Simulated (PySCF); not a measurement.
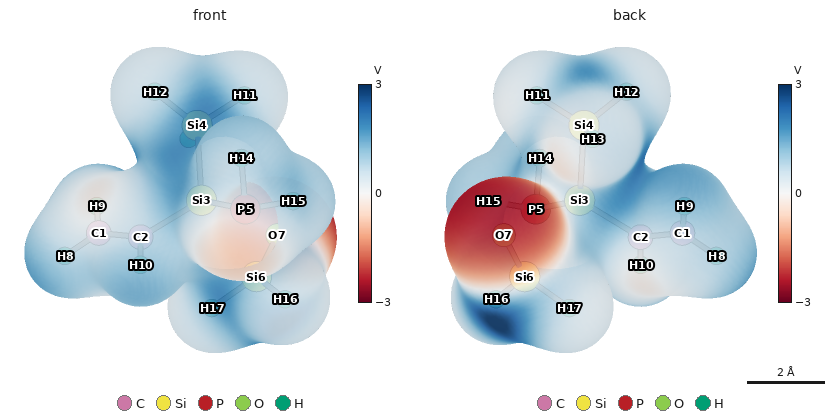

Figure. C2H10OPSi3 (doublet). The electrostatic potential painted on the density surface at 0.004 e/bohr³, seen from the front and from behind; the colour scale runs from red (negative) to blue (positive).

Geometry: GFN2-xTB.

Level of theory: PySCF, UKS B3LYP, pcH-1 on C H O P Si, non-relativistic, mean-field spin-orbit, GIAO.

```xyz
17

C    -0.4047    1.5855   -2.0530
C    -0.0910    1.6164   -0.7591
Si    0.4120    0.1147    0.2433
Si    1.1888   -1.7634   -0.9061
P     1.3332    0.9789    2.1061
Si   -2.1654   -0.5314    1.3672
O    -1.8858   -2.0050    1.1743
H    -0.7313    2.4602   -2.5929
H    -0.3413    0.6744   -2.6253
H    -0.1731    2.5614   -0.2317
H     1.8253   -2.7091    0.0147
H     2.1986   -1.4167   -1.9206
H     0.0752   -2.4077   -1.5962
H     2.6184    0.5467    1.8160
H     1.0829   -0.1409    2.8837
H    -2.0009    0.1734    2.6346
H    -2.9477    0.2746    0.4352
```

Question: Which sites attract a positive test charge, and which a negative one?

Answer: A positive charge is drawn to the negative regions and a negative charge to the positive ones. The most negative region (about −2.5 V) lies over O7, the most positive (about +2.8 V) over Si6. O7 is a likely acceptor of a hydrogen bond.

Run time: the PySCF run behind this (17 atoms in its input) needed 2.2 min (wall time) on one thread of Arm Neoverse V2, with a peak memory of 1.2 GiB. The host was shared with other jobs.
